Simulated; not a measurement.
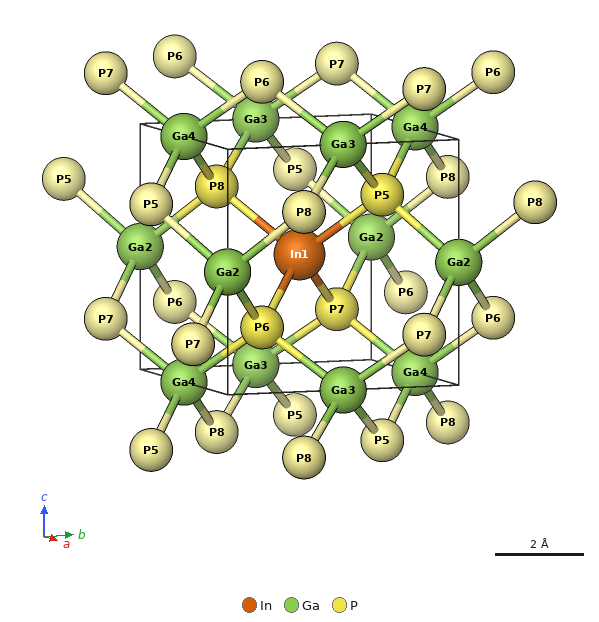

Fig. 1: The starting structure (ball-and-stick view of the cell of the calculation, seen slightly off an axis; neighbours outside the cell are drawn fainter; atoms are numbered from 1 in the order of the input).

# Run report: InGa3P4, geometry relaxation (part 1 of 2)

- system: InGa3P4 (8 atoms in the cell)
- method: DFT PBE, scalar-relativistic, plane waves, PAW, no spin polarisation

The structure was made by a generator, so it may or may not be a known phase. Figures and captions count atoms from 1; the log counts them from 0 in places.

### The input
```yaml
crystal:
  lattice:
    - [5.620898, 0.0, 0.0]
    - [0.0, 5.620898, 0.0]
    - [0.0, 0.0, 5.620898]
  atoms:
    - { symbol: In, position: [0.5, 0.5, 0.5] }
    - { symbol: Ga, position: [0.0, 0.0, 0.5] }
    - { symbol: Ga, position: [0.0, 0.5, 0.0] }
    - { symbol: Ga, position: [0.5, 0.0, 0.0] }
    - { symbol: P, position: [0.760013, 0.760013, 0.760013] }
    - { symbol: P, position: [0.760013, 0.239987, 0.239987] }
    - { symbol: P, position: [0.239987, 0.760013, 0.239987] }
    - { symbol: P, position: [0.239987, 0.239987, 0.760013] }
basis:
  ecutwfc: 420
kpoints:
  mp_grid: { grid: [6, 6, 6] }
hamiltonian:
  xc: pbe
scf:
  occupations: { method: fixed }
output:
  forces: true
  stress: true
  eigenvalues: true
  write_density: true
  write_potential: true
  elf: true
  volumetric_format: npy
relax:
  adjacent_minimum: "off"
  f_tol: 0.001
  max_steps: 60
  cell: { stress_tol: 0.01 }
```

Machine: 4 threads of Arm Neoverse V2, 24 GiB of memory available, shared host.

Command:
```bash
dft run input.yaml --threads 4 --pin off --max-ram 8192MiB --backend cpu --events-out ev --progress --plain --runs-dir out
```

### Output
```
Engine: dft, aarch64-unknown-linux-gnu
Pseudopotentials: kind: paw
Pseudopotential: In, paw, valence charge 13, recommended cutoff 420 eV (normal), In.paw
Pseudopotential: Ga, paw, valence charge 13, recommended cutoff 420 eV (normal), Ga.paw
Pseudopotential: P, paw, valence charge 5, recommended cutoff 420 eV (normal), P.paw
Functional definition: PBE
  parameter kappa = 0.804
  parameter beta = 0.06672455060314922
  exchange = pbe_x(kappa = kappa, mu = beta*pi^2/3)
  correlation = pbe_c(beta = beta)
Crystal: 8 atoms, lattice volume = 177.589 Å³
Basis set: ecut = 420 eV, 3431 PW (Γ), exchange–correlation on 80×80×80 points (8 copies of the dense FFT grid, shifted against one another)
Bands: 44, of which v1, the nominal top of the filled ones, is band 36 counted from 1 (35 counted from 0)
Symmetry: 24 space group operations
Space group: P-43m (ITA 215), of the structure as read, at distance tolerance 5.6e-5 Å
k-points: 20 of 216 (time reversal used)
Non-local potential: In, projectors of the file, l = 0: 2, l = 1: 2, l = 2: 2, l = 3: 2
Non-local potential: Ga, projectors of the file, l = 0: 2, l = 1: 2, l = 2: 3, l = 3: 1
Non-local potential: P, projectors of the file, l = 0: 2, l = 1: 2, l = 2: 2
PAW form: soft (Blöchl's): semilocal exchange-correlation on the pseudo side does not see the compensation charge
PAW one-centre angular grid: In, 590 points (default); XC on 64 Gauss nodes
PAW one-centre angular grid: Ga, 590 points (default); XC on 64 Gauss nodes
PAW one-centre angular grid: P, 110 points (default); XC on 64 Gauss nodes
Initial density: superposition of atomic densities (neutral atoms: chi_scale 0, normalization atom), corrected by the library's trained network
Initial wavefunctions: pseudopotential atomic-orbital guess
Functional: x = pbe(κ = 0.804, μ = 0.2195149727645171), c = pbe(β = 0.06672455060314922)
SCF iter   1: F=—  HF=-19972.523875 eV  |F-HF|=—  |Δ(HF+E_count)|=         —  Δρ=1.41e-3  dr2=6.56e-3  ethr=1.77e-3  ⟨swp⟩=5.8  Hψ=3150  notcnv=0  defer=105
preconditioner: auto → Resta (q_TF=auto, 2.347 Å⁻¹)  ε∞=4.0  [insulator: Δε(μ)=1.040 eV  Ē_g=13.639 eV  n_scr=32 (ndim 8)  ℏωp=23.6 eV  f_vac=0.019  ε∞_Penn≈4.0]
SCF iter   2: F=—  HF=-19972.515611 eV  |F-HF|=—  |Δ(HF+E_count)|=   8.26e-3  Δρ=9.58e-4  dr2=1.89e-3  ethr=9.10e-6  ⟨swp⟩=3.0  Hψ=1951  notcnv=0  defer=115
SCF iter   3: F=—  HF=-19972.515476 eV  |F-HF|=—  |Δ(HF+E_count)|=   1.35e-4  Δρ=4.05e-4  dr2=5.05e-4  ethr=2.63e-6  ⟨swp⟩=2.0  Hψ=1587  notcnv=0  defer=115
SCF iter   4: F=—  HF=-19972.515635 eV  |F-HF|=—  |Δ(HF+E_count)|=   1.59e-4  Δρ=1.72e-4  dr2=6.42e-5  ethr=7.01e-7  ⟨swp⟩=2.0  Hψ=1287  notcnv=0  defer=115
SCF iter   5: F=—  HF=-19972.515676 eV  |F-HF|=—  |Δ(HF+E_count)|=   4.11e-5  Δρ=6.95e-5  dr2=1.04e-5  ethr=8.92e-8  ⟨swp⟩=2.0  Hψ=1242  notcnv=0  defer=113
SCF iter   6: F=—  HF=-19972.515692 eV  |F-HF|=—  |Δ(HF+E_count)|=   1.68e-5  Δρ=1.49e-5  dr2=4.63e-7  ethr=1.44e-8  ⟨swp⟩=2.0  Hψ=1542  notcnv=0  defer=115
SCF iter   7: F=-19972.515694 eV  HF=-19972.515693 eV  |F-HF|=1.81e-8  |Δ(HF+E_count)|=   1.09e-6  Δρ=2.49e-6  dr2=8.36e-9  ethr=1.39e-10  ⟨swp⟩=19.4  Hψ=7763  notcnv=0
SCF 1 converged in 7 iterations: F = -19972.515694 eV  dr2 = 8.36e-9
  greatest PAW one-centre occupation: 0.994 electrons in one spin orbital (limit 2), on the Ga atom at site 3 (counted from 0), in its partial waves of l = 2
relax step   1: F+E_penalty+E_count = -19972.51569351 eV  Δ(F+E_penalty+E_count) = +0.000e0 eV  max|allowed force component| = 1.394e-3 eV/Å  Δτ_max = 0.0000 Å  P = -0.007 GPa  Ω = 177.589 Å³  (7 SCF iters, dr2 threshold 1.00e-7 eV, accepted)
Crystal: 8 atoms, lattice volume = 177.570 Å³
Initial density: handed on by an earlier stage of this run
Initial wavefunctions: those handed on with the density
iter 1 solved again at ethr=2.71e-10 eV; its pass at ethr=3.10e-3 eV (dr2=1.95e-7 eV) is discarded
SCF iter   1: F=—  HF=-19972.515709 eV  |F-HF|=—  |Δ(HF+E_count)|=         —  Δρ=1.26e-5  dr2=2.36e-7  ethr=2.71e-10  ⟨swp⟩=3.0  Hψ=3513  notcnv=0
preconditioner: auto → Resta (q_TF=auto, 2.347 Å⁻¹)  ε∞=4.0  [insulator: Δε(μ)=1.046 eV  Ē_g=13.613 eV  n_scr=32 (ndim 8)  ℏωp=23.6 eV  f_vac=0.011  ε∞_Penn≈4.0]
SCF iter   2: F=—  HF=-19972.515699 eV  |F-HF|=—  |Δ(HF+E_count)|=   1.01e-5  Δρ=6.99e-6  dr2=6.88e-8  ethr=2.71e-10  ⟨swp⟩=2.9  Hψ=1307  notcnv=0
SCF iter   3: F=—  HF=-19972.515699 eV  |F-HF|=—  |Δ(HF+E_count)|=   1.83e-9  Δρ=1.01e-6  dr2=2.04e-9  ethr=9.56e-11  ⟨swp⟩=2.0  Hψ=1043  notcnv=0
SCF iter   4: F=—  HF=-19972.515699 eV  |F-HF|=—  |Δ(HF+E_count)|=  2.84e-10  Δρ=4.46e-7  dr2=3.04e-10  ethr=2.83e-12  ⟨swp⟩=2.0  Hψ=1542  notcnv=0
SCF iter   5: F=-19972.515699 eV  HF=-19972.515699 eV  |F-HF|=2.91e-11  |Δ(HF+E_count)|=  5.82e-11  Δρ=1.94e-7  dr2=6.54e-11  ethr=1.00e-12  ⟨swp⟩=11.3  Hψ=5974  notcnv=0
SCF 2 converged in 5 iterations: F = -19972.515699 eV  dr2 = 6.54e-11
relax step   2: F+E_penalty+E_count = -19972.51569884 eV  Δ(F+E_penalty+E_count) = -5.326e-6 eV  max|allowed force component| = 7.860e-4 eV/Å  Δτ_max = 0.0003 Å  P = +0.002 GPa  Ω = 177.570 Å³  energy of the carried Pulay correction = +4.439e-6 eV  (5 SCF iters, dr2 threshold 1.21e-10 eV, accepted)
Initial wavefunctions: pseudopotential atomic-orbital guess (no wavefunctions were taken with the density)
iter 1 solved again at ethr=5.18e-7 eV; its pass at ethr=3.10e-3 eV (dr2=3.73e-4 eV) is discarded
SCF iter   1: F=—  HF=-19972.515686 eV  |F-HF|=—  |Δ(HF+E_count)|=         —  Δρ=1.01e-6  dr2=7.31e-10  ethr=5.18e-7  ⟨swp⟩=3.7  Hψ=5625  notcnv=0  defer=117
eigensolver tolerance schedule: the retry pair's looser diagonalisation over-reported the residual by 510523.70 of it (diagonalisation noise at an unbounded share of the residual, at the tolerance the schedule requests for it); recorded, not acted on — ethr = c·dr2/N_el stays at c = 1.0e-1
preconditioner: auto → Resta (q_TF=auto, 2.347 Å⁻¹)  ε∞=4.0  [insulator: Δε(μ)=1.046 eV  Ē_g=13.631 eV  n_scr=32 (ndim 8)  ℏωp=23.6 eV  f_vac=0.011  ε∞_Penn≈4.0]
SCF iter   2: F=—  HF=-19972.515672 eV  |F-HF|=—  |Δ(HF+E_count)|=   1.39e-5  Δρ=7.35e-7  dr2=4.16e-10  ethr=1.01e-12  ⟨swp⟩=4.5  Hψ=2694  notcnv=0  defer=116
SCF iter   3: F=—  HF=-19972.515672 eV  |F-HF|=—  |Δ(HF+E_count)|=  9.46e-11  Δρ=3.13e-7  dr2=7.82e-11  ethr=1.00e-12  ⟨swp⟩=2.0  Hψ=1434  notcnv=0  defer=116
SCF iter   4: F=—  HF=-19972.515672 eV  |F-HF|=—  |Δ(HF+E_count)|=  5.09e-11  Δρ=7.01e-8  dr2=1.05e-11  ethr=1.00e-12  ⟨swp⟩=1.0  Hψ=822  notcnv=0  defer=116
SCF iter   5: F=-19972.515672 eV  HF=-19972.515672 eV  |F-HF|=1.09e-11  |Δ(HF+E_count)|=  3.64e-12  Δρ=2.63e-8  dr2=1.52e-12  ethr=1.00e-12  ⟨swp⟩=15.0  Hψ=5585  notcnv=0
SCF 3 converged in 5 iterations: F = -19972.515672 eV  dr2 = 1.52e-12
  greatest PAW one-centre occupation: 0.994 electrons in one spin orbital (limit 2), on the Ga atom at site 2 (counted from 0), in its partial waves of l = 2
relax step   3: F+E_penalty+E_count = -19972.51567176 eV  Δ(F+E_penalty+E_count) = +2.708e-5 eV  max|allowed force component| = 7.858e-4 eV/Å  Δτ_max = 0.0000 Å  P = +0.002 GPa  Ω = 177.570 Å³  stress off target by 1.79e-3 GPa  SCF on the basis re-selected at this cell (its energy is not comparable with the rows above)  (5 SCF iters)
```

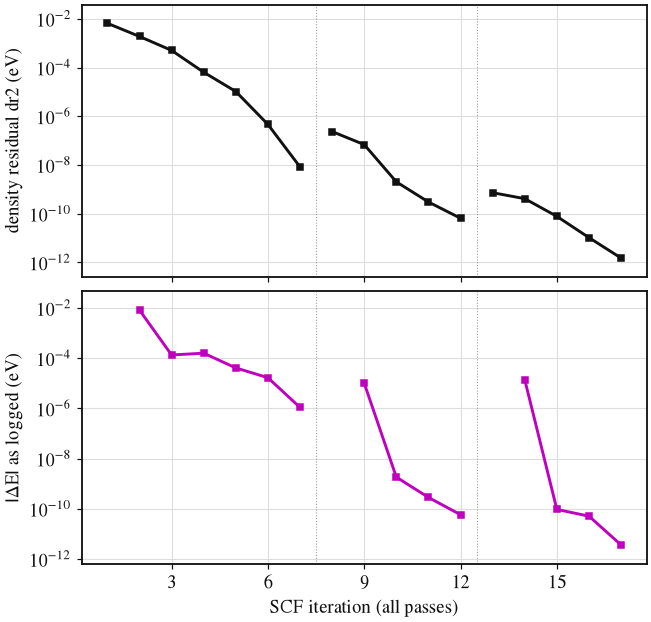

Fig. 2: Convergence of the self-consistent field: density residual dr2 and size of the energy change against the SCF iteration. The dotted lines part the SCF passes of the relaxation: geometry steps, rejected trials and re-solves on a re-selected basis. The passes take 7, 5 and 5 iterations.

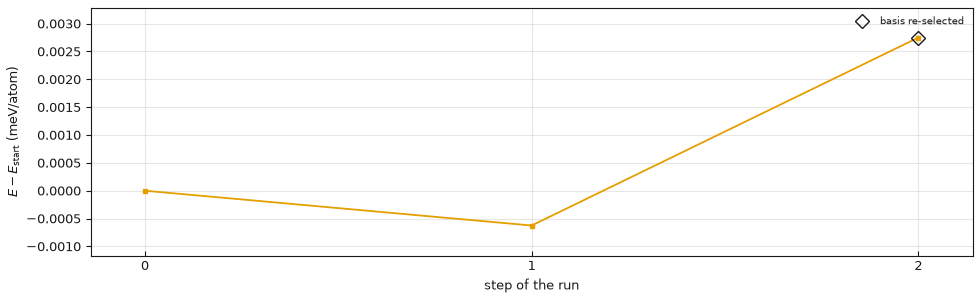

Fig. 3: Progress of the relaxation, step by step (the first geometry is step 0 here and step 1 in the log). No atom moves by more than 0.005 Å. The lattice vectors keep their values. The space group stays P-43m (No. 215). After 1 geometry step the energy has fallen by next to nothing (0.0 meV per atom). Largest force component: 0.0014 eV/Å at the start, 0.00079 eV/Å at the end. The pressure goes from −0.01 to 0.00 GPa. A last SCF at the same geometry on a re-selected plane-wave basis shifts the energy by +0.0 meV per atom.

```
basis re-selected at this cell: Δ(F+E_penalty+E_count) = +2.708e-5 eV, ΔP = +0.000 GPa vs the last step (what re-selecting the basis moved, of the pressure what is left beyond the Pulay correction that the steps carried, after the strain that the cell walked since its last selection, with what the two solves' SCF thresholds leave and, on support functions, any second-order correction that the steps lacked; it is no measure of the basis error at this ecutwfc). This SCF's stress stands 1.79e-3 GPa from its target on what of the cell is left free (relax.cell.stress_tol is 1.00e-2 GPa) and its largest allowed force component is 7.86e-4 eV/Å (relax.f_tol is 1.00e-3 eV/Å): within both
SCF converged after 5 iterations
Free energy (F): -19972.515672 eV
Harris-Foulkes:  -19972.515672 eV  (|F-HF|=1.09e-11)
Internal energy: -19972.515672 eV  (E = F + TS)
E sigma→0 (E₀):  -19972.515672 eV
Fermi energy:    6.651698 eV
--- Per-component energies (eV) ---
  E_band       = -251.162465
  E_kinetic    = 868.180473
  E_local      = -8111.843950  (includes V_loc(G=0)·N_el)
  E_nonlocal   = 1778.132605
  E_hartree    = 3649.940831
  E_xc         = -666.664031
  E_vxc        = -513.954957  (∫ρ·V_xc dr)
  E_paw        = -12401.450124  (= ΣΔE_a)
  E_vpaw       = -1571.557995  (= ΣTr[D̂ρ^β])
  E_aug_tail   = -0.000265  (compensation charges beyond the density's cutoff)
  E_ewald      = -5088.811211
  E_smearing   = -0.000000  (= −TS)
  E_closure    = 0.000000  (closes the sum)
  Σ components = -19972.515672   (vs F -19972.515672, Δ=0.00e0)
```

The PBE cell relaxation behind this (8 atoms in its input) took 16 s on 4 threads of Arm Neoverse V2. The machine was shared, so the time is rough. The program was a development build.
